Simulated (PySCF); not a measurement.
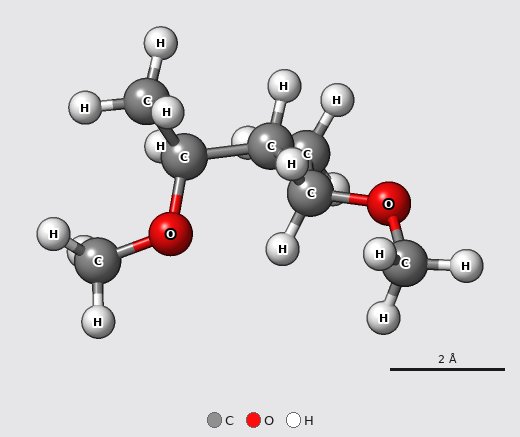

*The input geometry (ball-and-stick view, seen at a tilt).*

Bond lengths as drawn: C–C 1.53 to 1.54 Å, C–H 1.09 to 1.10 Å and C–O 1.40 to 1.42 Å.

## NMR shielding calculation of C$_{7}$H$_{16}$O$_{2}$

System: C$_{7}$H$_{16}$O$_{2}$.
Method: GIAO PBE0/pcSseg-1 NMR shielding, non-relativistic, gas phase (PySCF 2.14.0).

The geometry comes from this level: GFN2-xTB. Figures and captions count atoms from 1; the log counts them from 0 in places.

Output
```
coarse grid: 19696 points
cycle   1  E = -426.0503023958  dE =  8.916e-01  |g| = 7.804e-01  |ddm| = 4.119e+00
cycle   2  E = -425.9457334322  dE =  1.046e-01  |g| = 1.100e+00  |ddm| = 1.721e+00
cycle   3  E = -426.1701008894  dE = -2.244e-01  |g| = 1.150e-01  |ddm| = 1.122e+00
cycle   4  E = -426.1723822325  dE = -2.281e-03  |g| = 3.962e-02  |ddm| = 9.878e-02
cycle   5  E = -426.1727435418  dE = -3.613e-04  |g| = 5.259e-03  |ddm| = 3.486e-02
cycle   6  E = -426.1727486589  dE = -5.117e-06  |g| = 1.944e-03  |ddm| = 5.349e-03
final grid: 186824 points
cycle   7  E = -426.2502407374  dE = -5.797e-05  |g| = 1.514e-02  |ddm| = 3.608e-02
cycle   8  E = -426.2502007880  dE =  3.995e-05  |g| = 2.133e-02  |ddm| = 2.456e-02
cycle   9  E = -426.2502860514  dE = -8.526e-05  |g| = 1.915e-03  |ddm| = 1.505e-02
cycle  10  E = -426.2502868476  dE = -7.962e-07  |g| = 1.567e-04  |ddm| = 1.924e-03
cycle  11  E = -426.2502868525  dE = -4.892e-09  |g| = 6.359e-05  |ddm| = 2.394e-04
cycle  12  E = -426.2502868534  dE = -8.683e-10  |g| = 2.299e-05  |ddm| = 7.759e-05
```

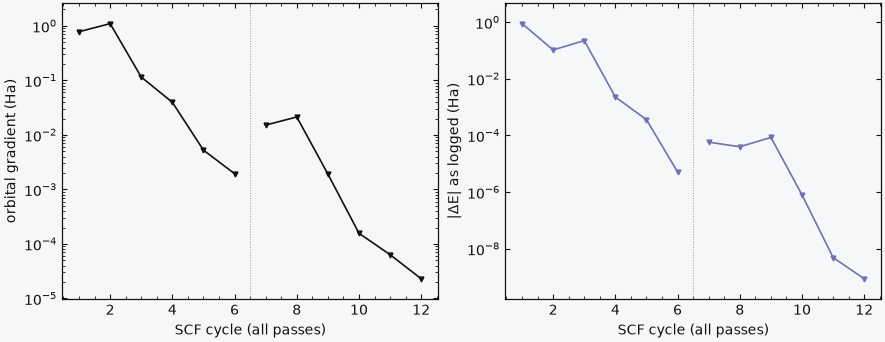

*Convergence of the self-consistent field: orbital gradient and size of the energy change against the SCF cycle. The dotted line marks the change from a coarse to the final integration grid.*

The first 6 cycles use a coarse grid, the final grid takes over at cycle 7, and the field converges after 12 cycles in all.

```
converged SCF energy = -426.2502868534

GIAO shielding tensors (ppm)
atom      isotropic    diamagn.    paramagn.     s11        s22        s33       span
  0 C      129.079     245.130    -116.051     93.285    111.217    182.735     89.450
  1 O      296.639     395.721     -99.082    269.513    282.516    337.888     68.375
  2 C      109.237     248.662    -139.425     81.842     86.267    159.602     77.760
  3 C      163.910     248.555     -84.646    149.505    156.112    186.112     36.608
  4 C      141.571     251.837    -110.266    116.465    144.494    163.755     47.290
  5 C      108.710     247.875    -139.165     86.122     87.496    152.513     66.391
  6 C      166.850     248.194     -81.345    146.220    165.761    188.569     42.350
  7 O      291.781     402.116    -110.335    251.706    277.422    346.216     94.510
  8 C      128.223     243.639    -115.415     92.013    108.701    183.955     91.942
  9 H       28.176      31.520      -3.344     23.891     26.941     33.698      9.807
 10 H       28.025      27.925       0.100     23.710     25.482     34.883     11.173
 11 H       28.641      30.187      -1.545     25.251     25.823     34.851      9.600
 12 H       28.364      35.423      -7.059     25.633     28.193     31.268      5.635
 13 H       30.385      29.971       0.414     26.222     27.774     37.159     10.937
 14 H       30.772      30.809      -0.037     27.691     28.488     36.136      8.445
 15 H       30.693      32.021      -1.328     25.507     30.715     35.858     10.351
 16 H       30.842      34.800      -3.958     26.469     31.646     34.409      7.940
 17 H       29.699      35.114      -5.415     25.797     31.350     31.949      6.152
 18 H       28.800      35.185      -6.385     25.980     29.049     31.371      5.392
 19 H       29.904      30.251      -0.347     24.825     28.774     36.114     11.289
 20 H       30.996      30.398       0.598     26.551     29.170     37.268     10.717
 21 H       30.837      30.775       0.062     27.178     28.918     36.414      9.236
 22 H       28.765      30.357      -1.592     24.477     26.729     35.090     10.614
 23 H       28.043      29.329      -1.287     23.450     26.046     34.631     11.181
 24 H       27.866      29.334      -1.468     23.692     25.265     34.641     10.949
```

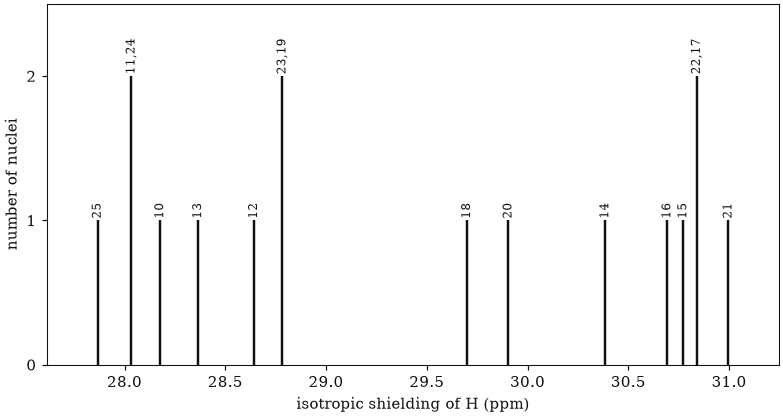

*Isotropic shieldings of the hydrogen nuclei in this fixed geometry, labelled by atom number; shielding grows to the right, so chemical shift grows to the left.*

The least shielded is H25 (27.9 ppm), the most shielded H21 (31.0 ppm).

This output came from the following input.

Input
```
{"job": {"xc": "PBE0", "basis": "pcSseg-1", "kind": "nmr", "pop": false}, "charge": 0, "multiplicity": 1}
C     -2.876623     0.442524    -1.195090
O     -2.598187    -0.219683     0.009262
C     -1.247472    -0.627463     0.166692
C     -1.256888    -1.797081     1.146294
C     -0.367243     0.527740     0.672862
C      1.120556     0.309765     0.388455
C      1.962013     1.394476     1.066092
O      1.270757     0.319351    -1.022366
C      2.467782    -0.235883    -1.497083
H     -2.326366     1.385549    -1.290068
H     -3.944907     0.652346    -1.188521
H     -2.633555    -0.188193    -2.059792
H     -0.856008    -0.957945    -0.807853
H     -1.852466    -2.611602     0.743395
H     -1.702259    -1.477748     2.084698
H     -0.247368    -2.152413     1.330168
H     -0.523864     0.659470     1.743660
H     -0.665365     1.447140     0.167485
H      1.433427    -0.675529     0.773764
H      3.022639     1.230086     0.892212
H      1.784554     1.382592     2.137667
H      1.690800     2.370475     0.671399
H      2.612780    -1.254679    -1.114565
H      3.341488     0.368304    -1.227752
H      2.380841    -0.267455    -2.581881
```

The first line tells a small driver script what to run in PySCF; the rest is the geometry in Å.

Launch command:
```bash
OMP_NUM_THREADS=1 python <driver script> task.json out
```

Key numbers

| quantity | value |
| --- | --- |
| outcome | converged |
| total energy | −426.250287 hartree |
| HOMO | −6.95 eV |
| LUMO | 1.41 eV |
| dipole moment | 1.97 D |
| isotropic shielding, C | 108.7 to 166.8 ppm |
| isotropic shielding, O | 291.8 to 296.6 ppm |
| isotropic shielding, H | 27.9 to 31.0 ppm |
| hardware | 1 CPU thread, shared host |
| wall time | 46 s |
| peak memory | 1.3 GiB |

Hardware: one thread of Intel Xeon Platinum 8488C. The machine was shared with other jobs.
